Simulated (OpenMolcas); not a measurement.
Multiconfigurational calculation for Mo⁵⁺ complex

System: Mo⁵⁺ with 6 ligands (NCH; octahedron, 2.07 Å), with no charges around it.
Method: state-averaged CASSCF, active space 1 electron in the shell 4d, basis ANO-RCC-VDZP on the metal and ANO-RCC-VDZP on the ligands, DKH2 scalar Hamiltonian, spin-orbit coupling by RASSI with atomic mean-field integrals (OpenMolcas).

The input:
```
&GATEWAY
Coord
19

Mo 0.0 0.0 0.0
N 2.070000 0.000000 0.000000
C 3.220000 0.000000 0.000000
H 4.290000 0.000000 0.000000
N 0.000000 2.070000 0.000000
C 0.000000 3.220000 0.000000
H 0.000000 4.290000 0.000000
N -2.070000 0.000000 0.000000
C -3.220000 0.000000 0.000000
H -4.290000 0.000000 0.000000
N 0.000000 -2.070000 0.000000
C 0.000000 -3.220000 0.000000
H 0.000000 -4.290000 0.000000
N 0.000000 0.000000 2.070000
C 0.000000 0.000000 3.220000
H 0.000000 0.000000 4.290000
N 0.000000 0.000000 -2.070000
C 0.000000 0.000000 -3.220000
H 0.000000 0.000000 -4.290000
Basis=Mo.ANO-RCC-VDZP,C.ANO-RCC-VDZP,H.ANO-RCC-VDZP,N.ANO-RCC-VDZP
Group=XYZ
NoMove
AngMom=0.0 0.0 0.0
AMFI
RICD
&SEWARD
&RASSCF
FileOrb=start.orb
Symmetry=1
Spin=2
nActEl=1 0 0
Inactive=30 30
Ras2=5 0
CIRoot=5 5 1
SDav=5
CIMx=300
Iter=150 100
PrWF=0.3
OrbListing=Nothing
MaxOrb=0
LevShft=1.0
>>> COPY $Project.JobIph JOB001
&RASSI
NrOfJobIphs=1 5
1 2 3 4 5
IphNames
JOB001
EJob
SpinOrbit
DIPRint=1.0
SOCoupling=1000.0
Subsets=2
Property=9
'ANGMOM' 1 'ANGMOM' 2 'ANGMOM' 3 'MLTPL  1' 1 'MLTPL  1' 2 'MLTPL  1' 3
'AMFI' 1 'AMFI' 2 'AMFI' 3
SOProperty=3
'ANGMOM' 1 'ANGMOM' 2 'ANGMOM' 3
```

The file start.orb holds starting orbitals from an earlier step. A driver script formed the levels outside the program, from RASSI's spin-orbit matrix and the active-space energies, averaged over the components of each term or state.

Run as:
```bash
OMP_NUM_THREADS=1 MOLCAS_MEM=2457 MOLCAS_PROJECT=a pymolcas a.inp > a.log  # once for each step of the input, in one work folder
```

Log (extracts):
```
--- SEWARD ---
Basis set label: MO.ANO-RCC...6S5P3D1F.

      Electronic valence basis set:
      ------------------
      Associated Effective Charge  42.000000 au
      Associated Actual Charge     42.000000 au
      Nuclear Model: Point charge

      Shell  nPrim  nBasis  Cartesian Spherical Contaminant
         s      21       6        X
         p      18       5        X
         d      13       3                 X
         f       6       1                 X
                  Relativistic Douglas-Kroll-Hess integrals:
                    - DKH order of Hamiltonian: 2
                    - DKH order of Properties : 0
                  Atomic mean-field integrals
--- RASSCF ---
Wave function specifications:
      -----------------------------

      Number of closed shell electrons         120
      Number of electrons in active shells       1
      Max number of holes in RAS1 space          0
      Max nr of electrons in RAS3 space          0
      Number of inactive orbitals               60
      Number of active orbitals                  5
      Number of secondary orbitals             176
      Spin quantum number                      0.5
      State symmetry                             1
Orbital specifications:
      -----------------------

      Symmetry species                           1   2
                                                ag  au
      Frozen orbitals                            0   0
      Inactive orbitals                         30  30
      Active orbitals                            5   0
      RAS1 orbitals                              0   0
      RAS2 orbitals                              5   0
      RAS3 orbitals                              0   0
      Secondary orbitals                        85  91
      Deleted orbitals                           0   0
      Number of basis functions                120 121
      Number of CSFs                             5
      Number of root(s) required                 5
      Iter CI   SX   CI       RASSCF       Energy    max ROT     max BLB   max BLB  Level Ln srch  Step   QN
          iter iter root      energy       change     param      element    value   shift minimum  type update
 Nr of preliminary CI iterations:   1
      Total energies have been shifted. Add                -4000.00 au
        1   1   10    0  -599.46654884    0.00E+00  -1.24E-01*   8  42 2 -3.61E-01*  1.23   0.00    SX    NO
        2   1   10    0  -600.30932394   -8.43E-01*  8.64E-02   23  33 1 -2.61E-01*  0.99   0.00    SX    NO
        3   1   10    0  -600.63078271   -3.21E-01*  6.10E-02   23  33 1 -1.61E-01*  0.79   0.00    SX    NO
        4   1   10    0  -600.74705968   -1.16E-01* -3.81E-02   24  35 1 -7.45E-02*  0.69   0.00    SX    NO
        5   1   10    0  -600.78396749   -3.69E-02* -3.32E-02   27  32 1 -4.36E-02*  0.68   2.06    LS   YES
        6   1   10    0  -600.79735606   -1.34E-02* -2.07E-02   22  43 2 -2.45E-02*  0.71   1.22    QN   YES
        7   1    9    0  -600.80120089   -3.84E-03* -1.23E-02   27  32 1 -1.09E-02*  0.70   1.55    QN   YES
        8   1    9    0  -600.80257279   -1.37E-03* -8.04E-03   23  33 1  7.12E-03*  0.70   1.45    QN   YES
        9   1    8    0  -600.80302767   -4.55E-04*  5.59E-03   23  33 1  4.06E-03*  0.70   1.58    QN   YES
       10   1    8    0  -600.80321500   -1.87E-04* -2.15E-03   22  42 1  1.79E-03*  0.70   1.38    QN   YES
       11   1    7    0  -600.80325522   -4.02E-05*  7.56E-04   22  42 1  7.30E-04*  0.70   1.26    QN   YES
       12   1    7    0  -600.80325992   -4.70E-06*  9.59E-05   22  46 2 -1.42E-04*  0.70   1.20    QN   YES
       13   1    6    0  -600.80326031   -3.93E-07* -5.45E-05   22  43 2 -6.42E-05   0.70   1.24    QN   YES
       14   1    5    0  -600.80326036   -4.82E-08*  3.19E-05   22  43 1 -2.14E-05   0.70   1.28    QN   YES
       15   1    5    0  -600.80326037   -6.81E-09  -7.40E-06   22  42 1 -7.67E-06   0.70   1.23    QN   YES
      Convergence after 15 iterations
       16   1    5    0  -600.80326037   -6.49E-10  -7.40E-06   28  52 2 -2.71E-06   0.70   1.23    QN   YES
      Natural orbitals and occupation numbers for root  1
      sym 1:   0.000000   1.000000   0.000000  -0.000000  -0.000000
      Natural orbitals and occupation numbers for root  2
      sym 1:   0.000000  -0.000000   0.000000   1.000000  -0.000000
      Natural orbitals and occupation numbers for root  3
      sym 1:   1.000000   0.000000   0.000000   0.000000  -0.000000
::    RASSCF root number  1 Total energy:  -4600.86939932
::    RASSCF root number  2 Total energy:  -4600.86939932
::    RASSCF root number  3 Total energy:  -4600.86939932
::    RASSCF root number  4 Total energy:  -4600.70405194
::    RASSCF root number  5 Total energy:  -4600.70405194
--- RASSI ---
SPIN-FREE ENERGIES:
  (Shifted by EMIN (a.u.) =      -4600.8693993186)

 SF State       Relative EMIN(au)   Rel lowest level(eV)    D:o, cm**(-1)

     1             0.0000000000        0.0000000000              0.0000
     2             0.0000000000        0.0000000000              0.0000
     3             0.0000000000        0.0000000000              0.0000
     4             0.1653473786        4.4993313826          36289.5550
     5             0.1653473786        4.4993313826          36289.5550
     Dipole printing threshold changed to   1.00000000E+00
Eigenvalues of complex Hamiltonian:
   -----------------------------------
  (Shifted by EMIN (a.u.) =      -4600.8693993186)

 SO State       Relative EMIN(au)   Rel lowest level(eV)    D:o, cm**(-1)

     1            -0.0018029131        0.0000000000              0.0000
     2            -0.0018029131        0.0000000000              0.0000
     3            -0.0018029131        0.0000000000              0.0000
     4            -0.0018029131        0.0000000000              0.0000
     5             0.0033802384        0.1410407383           1137.5703
     6             0.0033802384        0.1410407383           1137.5703
     7             0.1654601725        4.5514604260          36710.0040
     8             0.1654601725        4.5514604260          36710.0040
     9             0.1654601725        4.5514604260          36710.0040
    10             0.1654601725        4.5514604260          36710.0040
Weights of the five most important spin-orbit-free states for each spin-orbit state.

 SO State  Total energy (au)           Spin-free states, spin, and weights
 -------------------------------------------------------------------------------------------------------
    1        -0.001803       3 0.5  0.6662    1 0.5  0.1666    2 0.5  0.1666    5 0.5  0.0005    4 0.5  0.0002
    2        -0.001803       3 0.5  0.6662    1 0.5  0.1666    2 0.5  0.1666    5 0.5  0.0005    4 0.5  0.0002
    3        -0.001803       2 0.5  0.4997    1 0.5  0.4996    4 0.5  0.0005    5 0.5  0.0002    3 0.5  0.0000
    4        -0.001803       2 0.5  0.4997    1 0.5  0.4996    4 0.5  0.0005    5 0.5  0.0002    3 0.5  0.0000
    5         0.003380       2 0.5  0.3333    1 0.5  0.3333    3 0.5  0.3333    5 0.5  0.0000    4 0.5  0.0000
    6         0.003380       1 0.5  0.3333    2 0.5  0.3333    3 0.5  0.3333    4 0.5  0.0000    5 0.5  0.0000
    7         0.165460       5 0.5  0.9993    2 0.5  0.0004    3 0.5  0.0003    1 0.5  0.0000    4 0.5  0.0000
    8         0.165460       5 0.5  0.9993    2 0.5  0.0004    3 0.5  0.0003    1 0.5  0.0000    4 0.5  0.0000
    9         0.165460       4 0.5  0.9993    1 0.5  0.0004    3 0.5  0.0001    2 0.5  0.0001    5 0.5  0.0000
   10         0.165460       4 0.5  0.9993    1 0.5  0.0004    3 0.5  0.0001    2 0.5  0.0001    5 0.5  0.0000
 -------------------------------------------------------------------------------------------------------
```

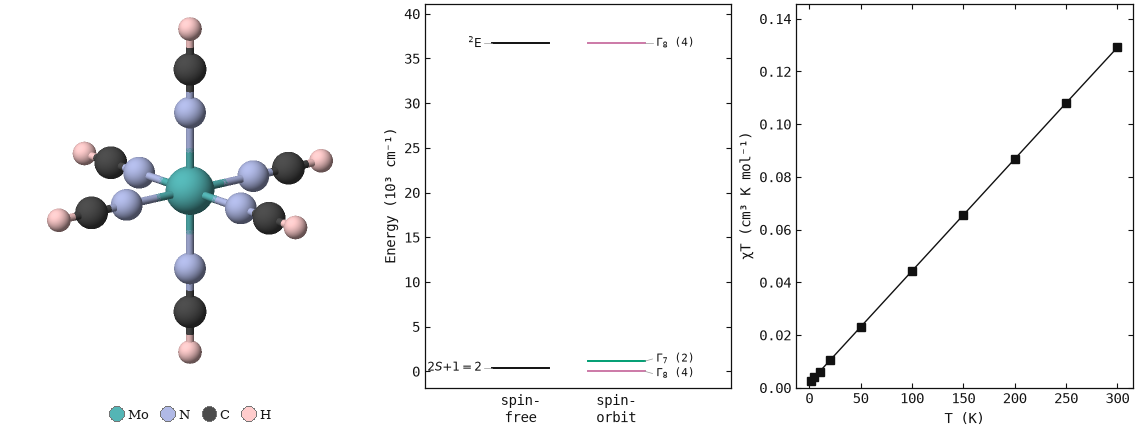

**Figure 1.** Mo⁵⁺ (4d) with 6 ligands, HCN (bound by N), at 2.07 Å (arrangement: octahedron, Oh), and its levels and susceptibility. Labels give the representation in O, Td, D4 or D3 as the site allows (double group for half-integer spin) where it could be assigned and, in brackets, the degeneracy; spin-free states, where drawn, share the zero of the spin-orbit levels. Powder susceptibility by Van Vleck's formula. The ground level is Γ₈, 4-fold degenerate, 100 % from states of spin multiplicity 2. The next level lies at 1,140 cm⁻¹ (Γ₇). A ligand-field fit to the spin-free states gives |10Dq| = 36,300 cm⁻¹. χT is close to 0 cm³ K mol⁻¹ at 2 K and 0.129 at 300 K, an effective moment of 1.02 μB. The active orbitals hold 73 to 82 % metal character (Löwdin), and the Mulliken charge of the metal is +2.22.

Results in brief:

```
                                 quantity                                                                 value
                                  outcome                                                             converged
      energy of the lowest spin-free term                                                   −4600.86940 hartree
    energy of the lowest spin-orbit level                                                   −4600.87120 hartree
largest spread among components of a term                                                              0.0 cm⁻¹
                                 hardware  1 thread of Arm Neoverse V2, 24 GiB of memory available, shared host
                                wall time                                                                  32 s
                              peak memory                                                              0.38 GiB
```

Remarks:

Caveats: covalent bonds, ligand orbitals missing from the active space; distances are set from ionic radii, not optimised.
